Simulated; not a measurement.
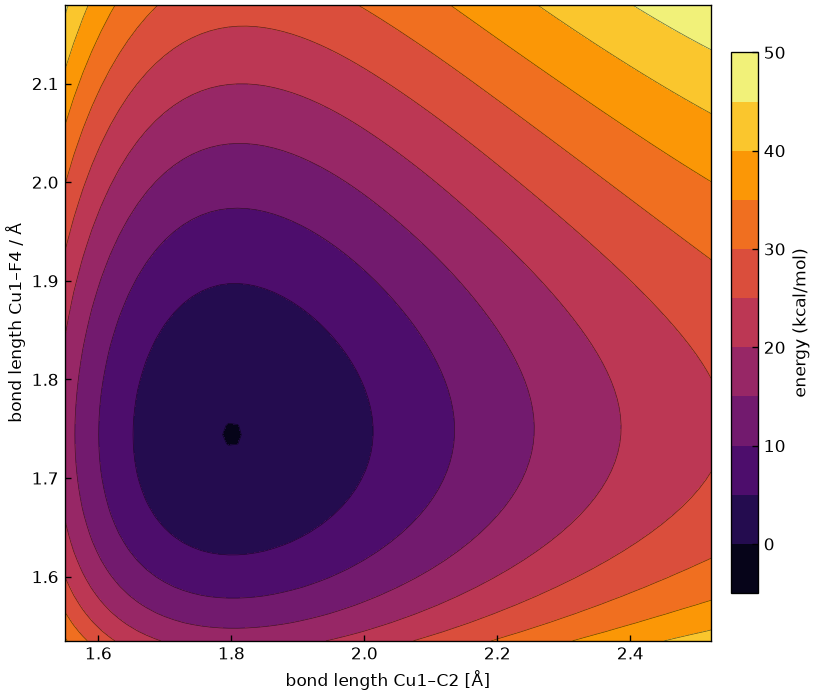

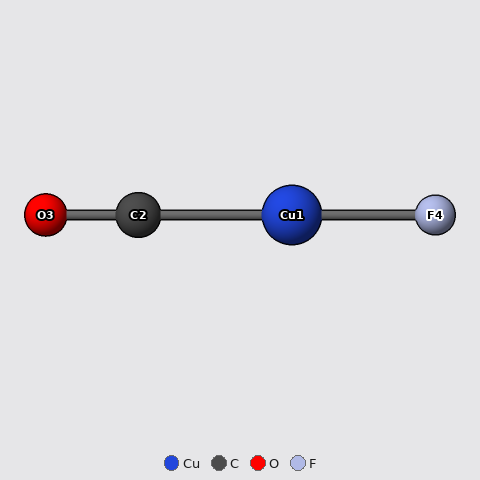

Energy landscape of Cu(CO)F. First axis: bond length Cu1–C2. Second axis: bond length Cu1–F4. Nothing is relaxed (all other coordinates rigid). The grid has 7 × 7 points. Points are written as (first, second). Energies: kcal/mol, counted from the relaxed molecule at the same level. All numbers below come from RKS wB97X-V/def2-SVP.

In the figure: filled contours. Between grid points the surface is interpolated. The second picture is the structure at the lowest point.

Where are the wells?

The lowest grid point is at (1.873 Å, 1.750 Å), 0.7 kcal/mol from the relaxed molecule at the same level. The bottom of the well lies between grid points, at about (1.799 Å, 1.743 Å), about 0.78 kcal/mol lower on the interpolated surface. It is the only kind of minimum in the scanned range. The highest grid point, (2.522 Å, 2.180 Å), lies 47.8 kcal/mol above the lowest. Round the minimum the two coordinates are nearly uncoupled.

The values on the grid:

| bond length Cu1–F4 ↓, bond length Cu1–C2 → | 1.549 | 1.711 | 1.873 | 2.036 | 2.198 | 2.360 | 2.522 |
| --- | --- | --- | --- | --- | --- | --- | --- |
| 2.180 | 46.1 | 29.0 | 27.2 | 31.6 | 37.7 | 43.6 | 48.6 |
| 2.072 | 36.4 | 19.6 | 18.1 | 22.7 | 29.0 | 35.1 | 40.2 |
| 1.965 | 27.6 | 11.2 | 10.0 | 14.8 | 21.2 | 27.4 | 32.7 |
| 1.857 | 20.8 | 4.6 | 3.6 | 8.6 | 15.2 | 21.5 | 26.8 |
| 1.750 | 17.7 | 1.6 | 0.7 | 5.9 | 12.6 | 19.0 | 24.4 |
| 1.642 | 21.2 | 5.0 | 4.1 | 9.3 | 16.2 | 22.7 | 28.1 |
| 1.535 | 35.8 | 19.2 | 18.2 | 23.4 | 30.3 | 36.8 | 42.2 |

The input of one point:

```yaml
crystal:
  periodic: [false, false, false]
  atoms:
    - { symbol: Cu, position_ang: [-0.007337, 0.002308, -0.747323] }
    - { symbol: C, position_ang: [0.010845, -0.003324, 1.12558] }
    - { symbol: O, position_ang: [0.021993, -0.00681, 2.256049] }
    - { symbol: F, position_ang: [-0.02417, 0.007403, -2.497235] }
basis:
  gaussian: { orbitals: def2-SVP }
hamiltonian:
  xc: { name: wB97X-V }
output:
  forces: true
```

Each point was launched as `dft run input.yaml --threads 1 --pin off --max-ram 2560MiB --backend cpu --events-out ev --progress --plain --runs-dir out`. The whole map (49 points run) took 7.5 min on 1 thread of Arm Neoverse V2 (shared host).
